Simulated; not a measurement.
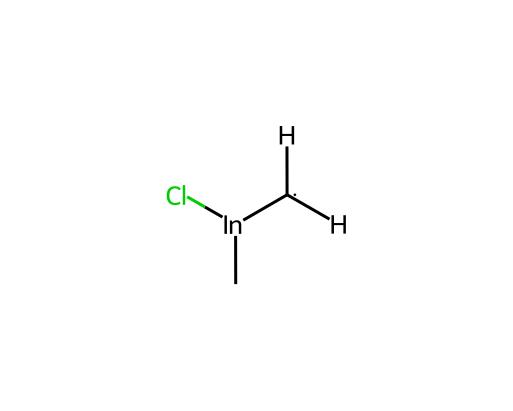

Skeletal drawing of a molecule. State: neutral, doublet.

Write the SMILES.

[CH2][In]([CH3])[Cl]

What is the molecular formula?

C2H5ClIn.

The parts below concern this one geometry. Atoms keep their numbers from picture to picture. Computed geometry: PBE0-D4/def2-TZVP optimisation.

**Dipole moment**

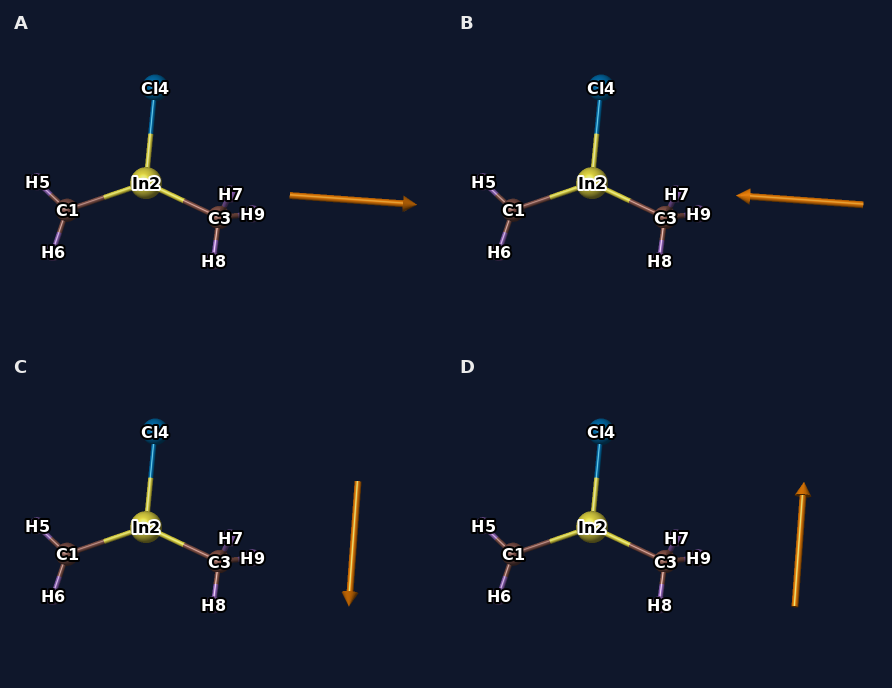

The same molecule four times, each with an arrow. Method: UKS ωB97M-V/def2-TZVPP, core potentials on In.

Which arrow points along the dipole moment, from the negative to the positive end?

C. The dipole moment is 3.63 D; it points from the side of Cl4 to the side of H8 (the outermost atoms at the two ends).

**Vibrations**

Harmonic vibrations computed with UKS PBE0-D4/def2-TZVP, core potentials on In at a stationary point of the same level.

How many vibrational modes are there, and where do they lie?

21 modes: 34, 105, 113, 125, 174, 340, 513, 554, 578, 656, 706, 745, 1200, 1357, 1448, 1448, 3068, 3133, 3161, 3173, 3244 cm⁻¹.

**Charges**

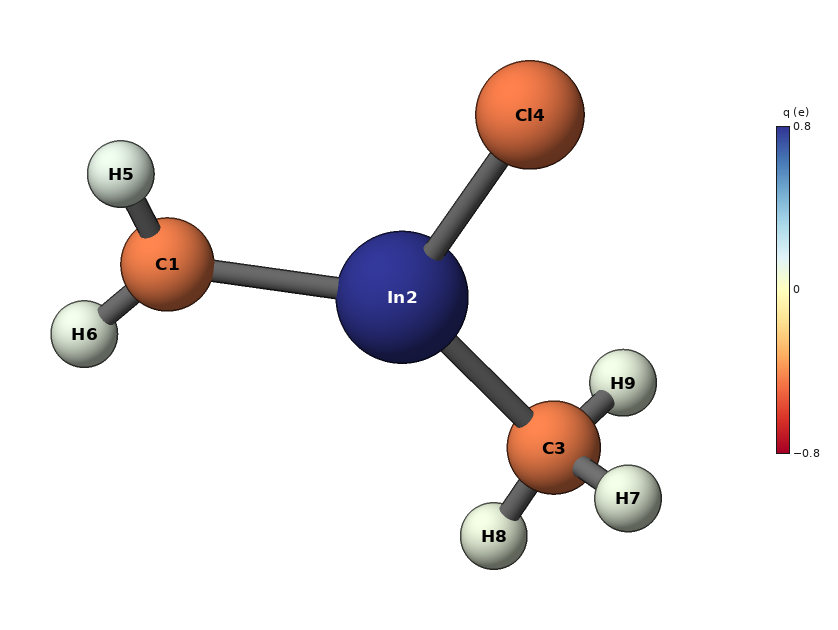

Atoms are coloured by their Mulliken charges. Method: UKS r2SCAN-D4/def2-TZVPP, core potentials on In.

List the Mulliken charges.

```tsv
atom	value (e)
C1	−0.43
In2	0.79
C3	−0.43
Cl4	−0.44
H5	0.11
H6	0.11
H7	0.10
H8	0.09
H9	0.10
```

Mulliken values depend strongly on the basis set and can even reverse the polarity of a bond.

Wall times with 9 atoms in the input: r2SCAN-D4/def2-TZVPP single point, 9 s; wB97M-V/def2-TZVPP single point, 19 s; PBE0-D4/def2-TZVP vibrational analysis, 2.7 min; PBE0-D4/def2-TZVP relaxation, 4 min. They ran on 4 threads of Arm Neoverse V1. Launch command: `dft run in.yaml --threads 4 --pin off --events-out ev --progress --plain --max-ram 10444MiB`. This isn't a like-for-like benchmark. The hosts were shared, so the times are rough. The program was a development build.
